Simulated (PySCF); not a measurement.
WH4 (charge +1): single-point calculation

- system: WH4, charge +1, multiplicity 2
- method: UKS r2SCAN, W def2-SVP with ECP60, H def2-SVP; non-relativistic Hamiltonian with a scalar-relativistic core potential; density fitting (PySCF 2.14.0)

It belongs to a series of runs on one base structure; here: grid = [99, 590].

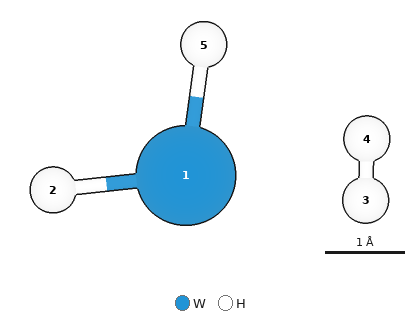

Fig. 1: The structure as given in the input (ball-and-stick view, seen on its broad side; atoms are numbered from 1 in the order of the input). Sticks mark near contacts. Bond lengths as drawn: H–H 0.78 Å and H–W 1.67 to 1.69 Å.

Key numbers

```tsv
quantity	value
outcome	converged
total energy	−69.016688 hartree
⟨S²⟩	1.740
largest force (length of the vector)	0.161 eV/Å
hardware	2 threads of Intel Xeon @ 2.50GHz (Skylake/Cascade Lake), 189 GiB of memory available, shared host
wall time	35 s (CPU time 70 s)
peak memory	1.4 GiB
```

Notes

Settings chosen away from the usual ones: grid = [99, 590]. ⟨S²⟩ is 1.74 against 0.75 for a pure state: the solution is spin-contaminated.

Input
```python
mol = gto.M(atom='''
W      0.58990     0.09333     0.00000
H      2.21351    -0.38518    -0.00000
H     -1.39403     1.25960     0.00000
H     -1.70557     0.54767     0.00000
H     -0.25556    -1.35254    -0.00000''',
    basis={'W': 'def2-SVP', 'H': 'def2-SVP'},
    ecp={'W': 'def2-SVP'},
    charge=1, spin=1)
mf = dft.UKS(mol, xc='R2SCAN')
mf.grids.atom_grid = (99, 590)  # f atoms: at least (60, 302), unpruned
mf = mf.density_fit()  # W def2-universal-JKFIT, H def2-universal-JKFIT
mf.conv_tol = 1e-08; mf.max_cycle = 55
mf.kernel(dm0)
```

The script is an equivalent of the set-up of the self-consistent field. The run itself was carried out by a driver, which started from the orbitals of the step before it where there was one and computed the further properties.

Run as:
```bash
OMP_NUM_THREADS=2 python <driver script>
```

Output
```
init E= -68.4173868715154
cycle= 1 E= -66.460793214665  delta_E= 1.96  |g|= 1.31  |ddm|= 2.29
  HOMO = -0.166706379375  LUMO = -0.16256902536  gap/eV = 0.11258
cycle= 2 E= -62.6938693764886  delta_E= 3.77  |g|= 2.54  |ddm|= 8.06
  HOMO = -0.254634060311  LUMO = -0.240348920669  gap/eV = 0.38872
cycle= 3 E= -68.3456054343348  delta_E= -5.65  |g|= 0.921  |ddm|= 7.22
  HOMO = -0.370343975336  LUMO = -0.357363792873  gap/eV = 0.35321
cycle= 4 E= -68.8391347745543  delta_E= -0.494  |g|= 0.409  |ddm|= 1.34
  HOMO = -0.392207316524  LUMO = -0.376922640546  gap/eV = 0.41592
cycle= 5 E= -68.98108310722  delta_E= -0.142  |g|=  0.2  |ddm|= 1.27
  HOMO = -0.448186665621  LUMO = -0.413201232869  gap/eV = 0.95200
cycle= 6 E= -69.0134832642548  delta_E= -0.0324  |g|= 0.03  |ddm|= 0.411
  HOMO = -0.457885413873  LUMO = -0.411891925072  gap/eV = 1.25155
cycle= 7 E= -69.0155400838805  delta_E= -0.00206  |g|= 0.0152  |ddm|= 0.165
  HOMO = -0.459054996072  LUMO = -0.408950955205  gap/eV = 1.36340
cycle= 8 E= -69.0160419878785  delta_E= -0.000502  |g|= 0.00963  |ddm|= 0.0755
  HOMO = -0.460705770851  LUMO = -0.408552500048  gap/eV = 1.41916
cycle= 9 E= -69.0162591786196  delta_E= -0.000217  |g|= 0.00469  |ddm|= 0.054
  HOMO = -0.460445847524  LUMO = -0.407226493889  gap/eV = 1.44817
cycle= 10 E= -69.0163600441269  delta_E= -0.000101  |g|= 0.00266  |ddm|= 0.0434
  HOMO = -0.460366632691  LUMO = -0.406766207459  gap/eV = 1.45854
cycle= 11 E= -69.0164284130296  delta_E= -6.84e-05  |g|= 0.00236  |ddm|= 0.0378
  HOMO = -0.460057321568  LUMO = -0.40665530314  gap/eV = 1.45314
cycle= 12 E= -69.0165381407121  delta_E= -0.00011  |g|= 0.00196  |ddm|= 0.0692
  HOMO = -0.459435178491  LUMO = -0.407199111909  gap/eV = 1.42142
cycle= 13 E= -69.0166641204013  delta_E= -0.000126  |g|= 0.0019  |ddm|= 0.136
  HOMO = -0.459555337738  LUMO = -0.406500700419  gap/eV = 1.44369
cycle= 14 E= -69.0166484121117  delta_E= 1.57e-05  |g|= 0.00109  |ddm|= 0.0339
  HOMO = -0.459162349268  LUMO = -0.407228857238  gap/eV = 1.41318
cycle= 15 E= -69.0166797358236  delta_E= -3.13e-05  |g|= 0.00226  |ddm|= 0.105
  HOMO = -0.459515317177  LUMO = -0.405996337176  gap/eV = 1.45633
cycle= 16 E= -69.0166826042704  delta_E= -2.87e-06  |g|= 0.00078  |ddm|= 0.0379
  HOMO = -0.459384020868  LUMO = -0.406428138367  gap/eV = 1.44100
cycle= 17 E= -69.0166880192534  delta_E= -5.41e-06  |g|= 0.00044  |ddm|= 0.0383
  HOMO = -0.459415918947  LUMO = -0.406297831337  gap/eV = 1.44542
cycle= 18 E= -69.0166882944498  delta_E= -2.75e-07  |g|= 0.000144  |ddm|= 0.00167
  HOMO = -0.459420698369  LUMO = -0.406250808665  gap/eV = 1.44683
cycle= 19 E= -69.0166883247144  delta_E= -3.03e-08  |g|= 4.92e-05  |ddm|= 0.000847
  HOMO = -0.459427771785  LUMO = -0.406225548704  gap/eV = 1.44771
cycle= 20 E= -69.0166883282183  delta_E= -3.5e-09  |g|= 1.35e-05  |ddm|= 0.000388
  HOMO = -0.459428597158  LUMO = -0.406232195147  gap/eV = 1.44755
```

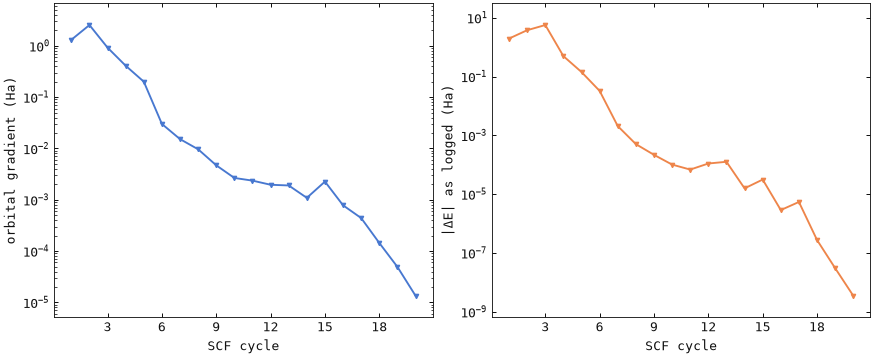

Fig. 2: Convergence of the self-consistent field: orbital gradient and size of the energy change against the SCF cycle. The residual comes down, with one marked jump up, by a factor of about 2, at step 15.

```
Extra cycle  E= -69.0166883284736  delta_E= -2.55e-10  |g|= 6.85e-06  |ddm|= 5.99e-05
converged SCF energy = -69.0166883284736  <S^2> = 1.7398014  2S+1 = 2.8212064
```

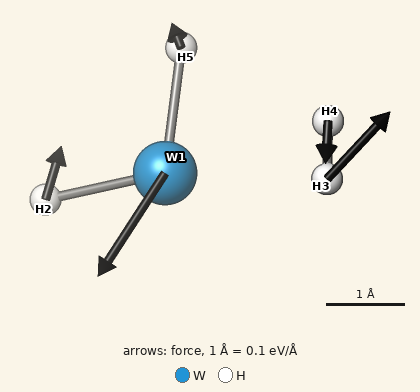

Fig. 3: Forces on the atoms as black arrows (ball-and-stick view, seen at a tilt; atoms are numbered from 1 in the order of the input). The largest act on W1 (0.16 eV/Å); H3 (0.12 eV/Å); H2 (0.07 eV/Å); H4 (0.06 eV/Å). The geometry is not a stationary point of this energy.

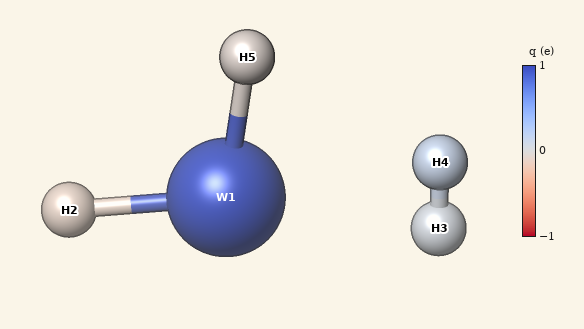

Fig. 4: Mulliken charges, as the colour of each atom (ball-and-stick view, seen at a tilt; atoms are numbered from 1 in the order of the input). By element: W +0.95 and H −0.09 to +0.14 e.
